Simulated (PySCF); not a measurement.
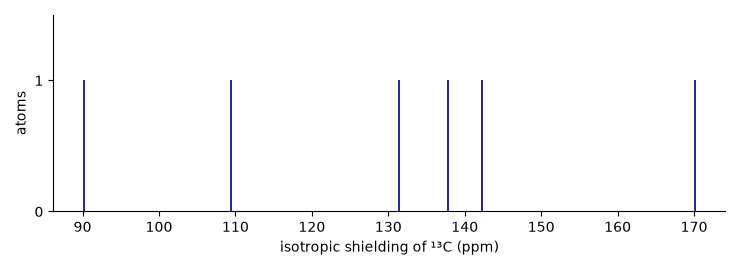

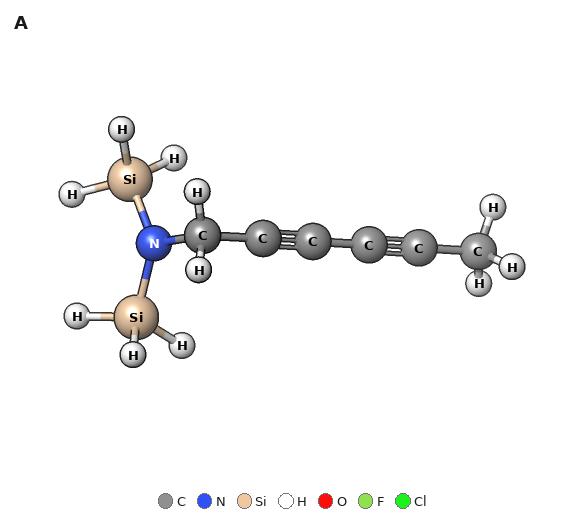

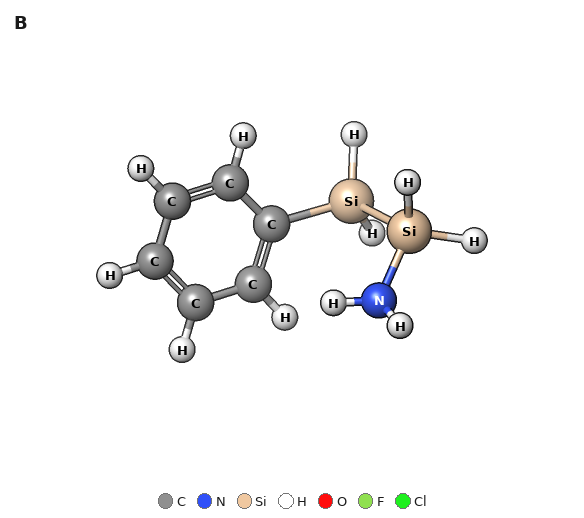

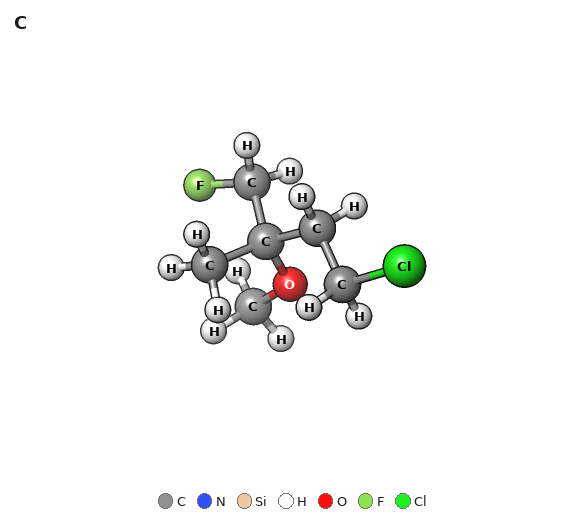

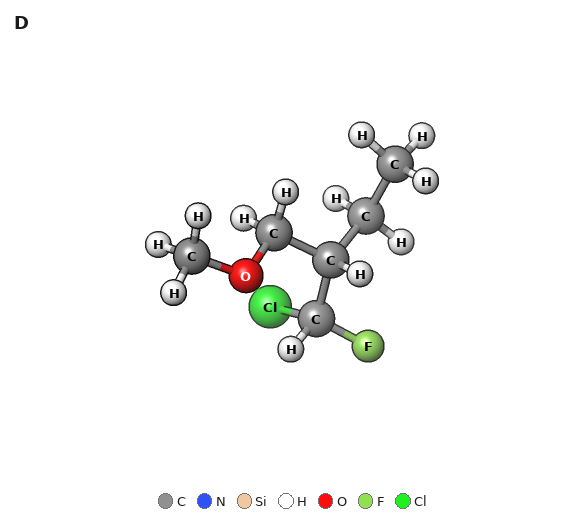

The sticks are computed shieldings of one of the molecules, for one fixed geometry (PBE0-D3(BJ)/def2-SVP) with near-equal lines merged to their mean. Low shielding means a high chemical shift. Method: GIAO PBE0/pcSseg-1 NMR shielding, non-relativistic, IEF-PCM dimethylsulfoxide (PySCF 2.14.0).

Which molecule gives this pattern?

Answer. C, `CO[C@](C)(CF)CCCl`. Its 6 C atoms give lines at 90.2, 109.4, 131.4, 137.8, 142.3, 170.1 ppm.

Time and hardware: 4 timed runs behind this (PBE0/pcSseg-1 NMR shielding; inputs of 20 to 21 atoms) took 34 to 46 s of wall time each, on one thread of Arm Neoverse V1 or Arm Neoverse V2. The hosts were shared, so the times are rough.
